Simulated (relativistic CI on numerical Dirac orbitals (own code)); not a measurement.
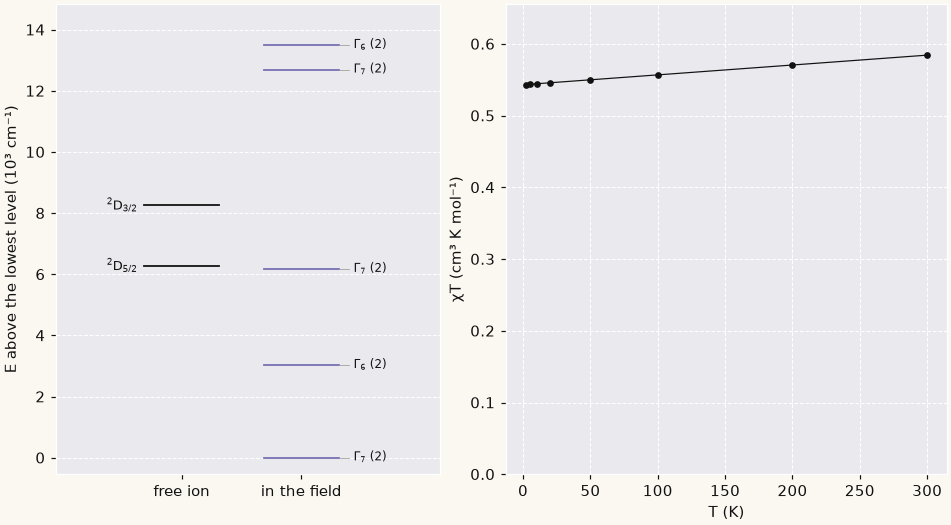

Cu²⁺ (3d⁹) in a field of D4h symmetry with 10Dq = 6,000, Ds = 1,410, Dt = −530 cm⁻¹. Labels give the double-group representation and, in brackets, the degeneracy; the lowest 5 of 5 levels are drawn. The calculation used Dirac CI, KLI exchange-only orbitals, Breit term, model QED, valence Slater integrals scaled by 0.75 (in-house radial CI code). One open-shell configuration in a parametric field without covalency; powder susceptibility by Van Vleck's formula.

Question: What does the figure show?

Answer: The free ion's lowest level is ²D₅/₂. The ground level is Γ₇, a Kramers doublet, with total spin S = 0.50 (from expectation values); its principal g values, for an effective spin of 1/2, are 2.06, 2.06 and 2.98. The next level lies at 3,020 cm⁻¹ (Γ₆). The field lowers the ground state by 6,280 cm⁻¹ against the free ion. χT is 0.543 cm³ K mol⁻¹ at 2 K, 0.550 at 50 K and 0.584 at 300 K, an effective moment of 2.16 μB at room temperature.

Note: the configuration is the one typed, which at low charge need not be the free ion's ground configuration.
